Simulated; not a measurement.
## Electronic structure of CHCl2GeNO (SMILES O=C=[N][GeH]([Cl])[Cl]) in real space

Input

```
crystal:
  periodic: [false, false, false]
  atoms:
    - {symbol: O, position_ang: [-0.836960, -2.804820, -0.150812]}
    - {symbol: C, position_ang: [-0.201622, -1.835047, -0.136901]}
    - {symbol: N, position_ang: [0.530950, -0.876316, -0.134193]}
    - {symbol: Ge, position_ang: [0.349666, 0.916527, 0.035055]}
    - {symbol: Cl, position_ang: [-0.929174, 1.625409, -1.514308]}
    - {symbol: Cl, position_ang: [-0.572110, 1.338372, 1.908791]}
    - {symbol: H, position_ang: [1.720550, 1.567775, -0.053333]}
basis:
  gaussian: {orbitals: def2-TZVPP}
hamiltonian: {xc: pbe0, dispersion: d4}
output: {orbitals: {seedname: orbitals}}
```

Launched as:

```sh
dft run in.yaml --threads 4 --pin off --events-out ev --progress --plain --max-ram 10444MiB
```

Geometry: PBE0-D4/def2-TZVP.

Computed with RKS PBE0-D4/def2-TZVPP.

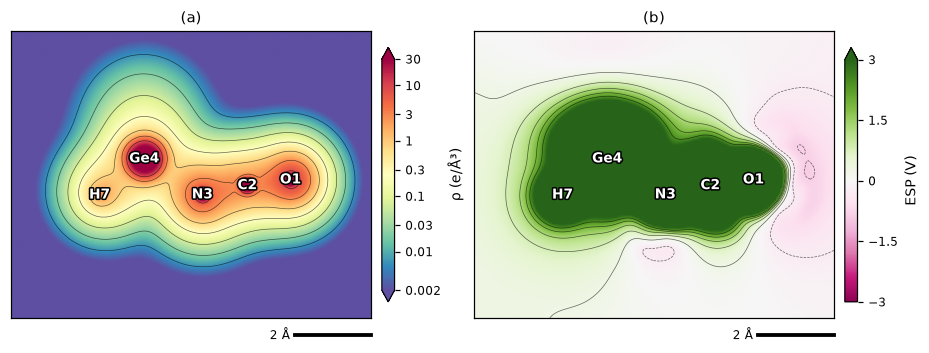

Figure 1. (a) total electron density; (b) molecular electrostatic potential on the plane of atoms C2, N3 and Ge4.

Question: Read the bonding off the picture.

Answer: The section cuts through O, C, N, Ge and H sites.
C–O (1.16 Å): ρ at the midpoint is about 3.7 e/Å³.
C–N (1.21 Å): ρ is about 3.1 e/Å³ halfway.
Ge–N (1.81 Å): ρ at the midpoint is about 0.96 e/Å³.
Ge–H (1.52 Å): the density is about 1.1 e/Å³ at the midpoint.
In this plane, outside the dense part of the molecule, the potential is most negative (−0.9 V) near O1.

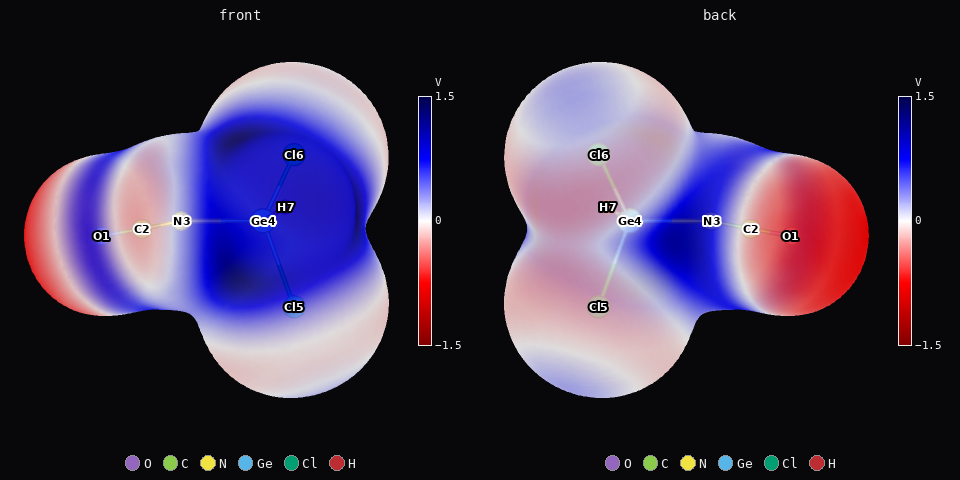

Figure 2. The electrostatic potential painted on the density surface at 0.001 e/bohr³, seen from the front and from behind; the colour scale runs from red (negative) to blue (positive).

Question: Which sites attract a positive test charge, and which a negative one?

Answer: A positive charge is drawn to the negative regions and a negative charge to the positive ones. The most negative region (about −0.8 V) lies over O1, the most positive (about +1.3 V) over Ge4.

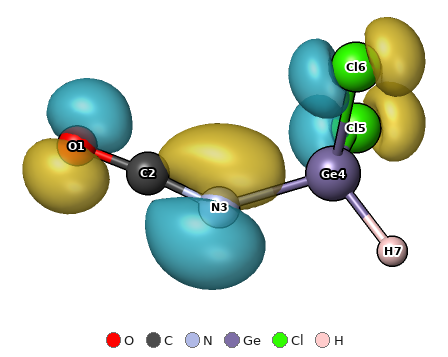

Figure 3. The HOMO−1 at ±0.15 Å⁻³ᐟ² (yellow and cyan are the two phases), seen from one side.

Question: Describe this orbital and give its energy.

Answer: Its weight (Hirshfeld) is mainly on N3 (about 40 %), O1 (about 25 %), Cl6 (about 10 %), Cl5 (about 10 %) and C2 (about 10 %); largely a combination of lone pairs on N3, O1, Cl6 and Cl5. Its energy is −9.36 eV.

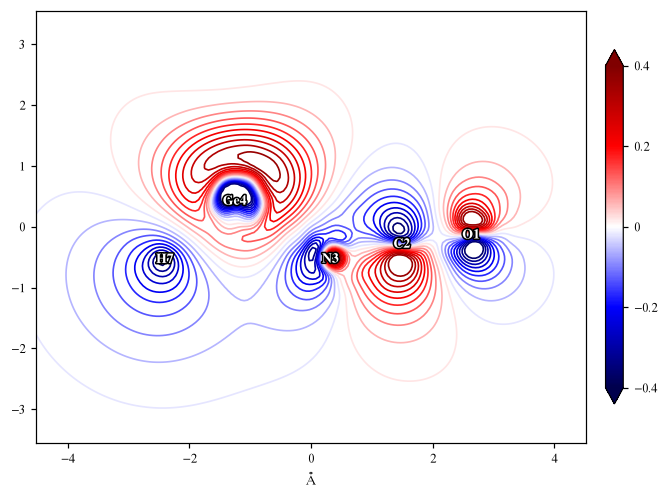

Figure 4. One frontier orbital on the plane of atoms C2, N3 and Ge4 (values in Å⁻³ᐟ²; the overall sign is arbitrary).

Question: Which orbital is it: HOMO or LUMO?

Answer: The LUMO, at −1.28 eV. By Hirshfeld shares it lies mainly on Ge4 (about 30 %), Cl5 (about 20 %), Cl6 (about 20 %), H7 (about 10 %), C2 (about 10 %) and N3 (about 5 %).

Run time: the PBE0-D4/def2-TZVPP single point behind this (7 atoms in its input) took 3.2 s (wall time) on 4 threads of AMD EPYC 7B13. The host was shared, and the program was a development build.
